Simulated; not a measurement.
# Layer-resolved density of states of Hf₂CCl₂ MXene bilayer

The density of states of Hf₂CCl₂ MXene bilayer, projected onto the atoms of each layer (PBE-D3(BJ), 36 × 36 k-points in the plane). Symbols along the top name the layers, the dashed line is the Fermi level. The brightest or darkest 1 % of values share one colour.

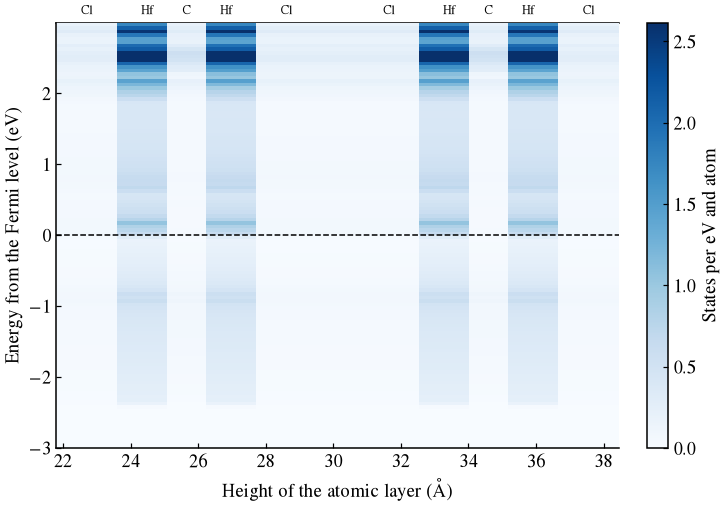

Within 1 eV of the Fermi level the Hf layers at 24.5, 26.8, 33.4 and 35.8 Å have the most states, 0.49 per eV and atom, and several layers, among them the C one at 25.7 Å, the fewest, 0.05. Spin–orbit coupling is left out. The sheet is a model: the run doesn't tell whether it can be made.

Values given without a source come from calculations.

Run time: 5.4 min on 4 threads of Arm Neoverse V2, shared host (SCF, bands and DOS, PBE-D3(BJ), Hf2CCl2, 10 atoms, k-mesh 36×36×1, cutoff 420 eV).
